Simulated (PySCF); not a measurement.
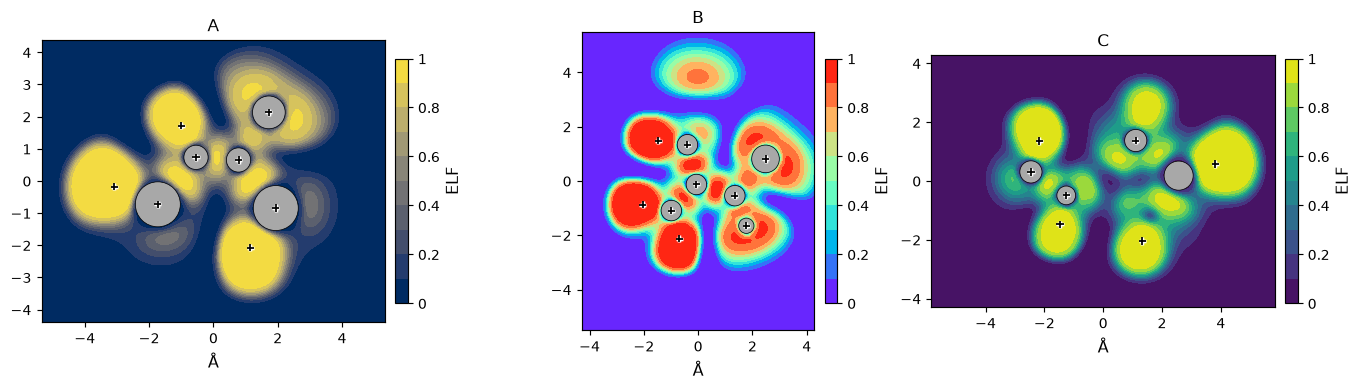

The ELF of 3 systems, each on a plane through atoms (crosses mark nuclei in the plane; grey discs cover the cores).

Level of theory: PySCF 2.14.0, PBE0/pcSseg-1, SCF density, gas phase, non-relativistic.

System 1: C3H11NSi2 (SMILES CN[SiH]1C[SiH2]C1), the plane of atoms C1, N2 and H10. Geometry: GFN2-xTB.

```yaml
atoms:
  - { symbol: C, position_ang: [2.6807, -0.2621, -0.2329] }
  - { symbol: N, position_ang: [1.4757, 0.5220, -0.3478] }
  - { symbol: Si, position_ang: [0.1187, 0.2554, 0.6750] }
  - { symbol: C, position_ang: [-1.3511, 1.3305, 0.0979] }
  - { symbol: Si, position_ang: [-2.3682, -0.2193, -0.3723] }
  - { symbol: C, position_ang: [-0.8753, -1.2979, 0.1578] }
  - { symbol: H, position_ang: [3.2245, -0.2596, -1.1795] }
  - { symbol: H, position_ang: [2.4060, -1.2859, 0.0089] }
  - { symbol: H, position_ang: [3.3512, 0.1051, 0.5526] }
  - { symbol: H, position_ang: [1.6747, 1.4722, -0.6223] }
  - { symbol: H, position_ang: [0.3986, 0.3183, 2.1214] }
  - { symbol: H, position_ang: [-1.7922, 1.9367, 0.8828] }
  - { symbol: H, position_ang: [-1.1383, 1.9987, -0.7314] }
  - { symbol: H, position_ang: [-3.5589, -0.4140, 0.4599] }
  - { symbol: H, position_ang: [-2.7339, -0.3177, -1.7872] }
  - { symbol: H, position_ang: [-1.0882, -1.9999, 0.9592] }
  - { symbol: H, position_ang: [-0.4311, -1.8704, -0.6521] }
```

System 2: C5H4Cl2O2 (itaconyl chloride), the plane of atoms H10, C1 and H11. Geometry: GFN2-xTB.

```yaml
atoms:
  - { symbol: C, position_ang: [-1.5921, -0.9064, -0.4240] }
  - { symbol: C, position_ang: [-0.6440, 0.0127, -0.2464] }
  - { symbol: C, position_ang: [0.8060, -0.2228, -0.5583] }
  - { symbol: C, position_ang: [1.6089, -0.3515, 0.7079] }
  - { symbol: O, position_ang: [1.2187, -0.5957, 1.7971] }
  - { symbol: Cl, position_ang: [3.3365, -0.1530, 0.4021] }
  - { symbol: C, position_ang: [-1.0476, 1.3094, 0.3300] }
  - { symbol: O, position_ang: [-2.1513, 1.6657, 0.5851] }
  - { symbol: Cl, position_ang: [0.3130, 2.3941, 0.6569] }
  - { symbol: H, position_ang: [-1.3736, -1.8838, -0.8188] }
  - { symbol: H, position_ang: [-2.6169, -0.6928, -0.1707] }
  - { symbol: H, position_ang: [1.2156, 0.5834, -1.1679] }
  - { symbol: H, position_ang: [0.9223, -1.1587, -1.1107] }
```

System 3: C2H7ClSi2, the plane of atoms C2, C3 and Si4. Geometry: GFN2-xTB.

```xyz
12

Si    1.8854   -0.3999    0.0165
C     0.6506    1.0175   -0.0686
C    -0.6686    0.8921   -0.0569
Si   -1.7762   -0.6370    0.0489
Cl   -1.6604    2.3366   -0.1576
H     1.7287   -1.2798   -1.1433
H     1.7032   -1.1616    1.2536
H     3.2248    0.1941    0.0014
H     1.0716    2.0151   -0.1372
H    -2.5501   -0.7000   -1.1914
H    -2.6617   -0.4480    1.1979
H    -0.9461   -1.8297    0.2107
```

Question: Match each panel to its system.

Answer: Panel A is system 3, C2H7ClSi2: the plane holds Si, C, Cl and H. C–C (1.33 Å): the ELF peaks at about 0.95 between the atoms; a multiple bond. Panel B is system 2, C5H4Cl2O2: the plane holds C, O, Cl and H. C–O (1.19 Å): the ELF peaks at about 0.85 between the atoms; a short, multiple covalent bond. Panel C is system 1, C3H11NSi2: the plane holds C, N and H. C–N (1.44 Å): the ELF peaks at about 0.90 between the atoms, as expected for localised, covalent bonding.

Run times: 3 timed runs behind this (PBE0/pcSseg-1 NMR shielding; inputs of 12 to 17 atoms) took 16 to 41 s of wall time each, on one thread of Arm Neoverse V1 or Arm Neoverse V2. The hosts were shared with other jobs.
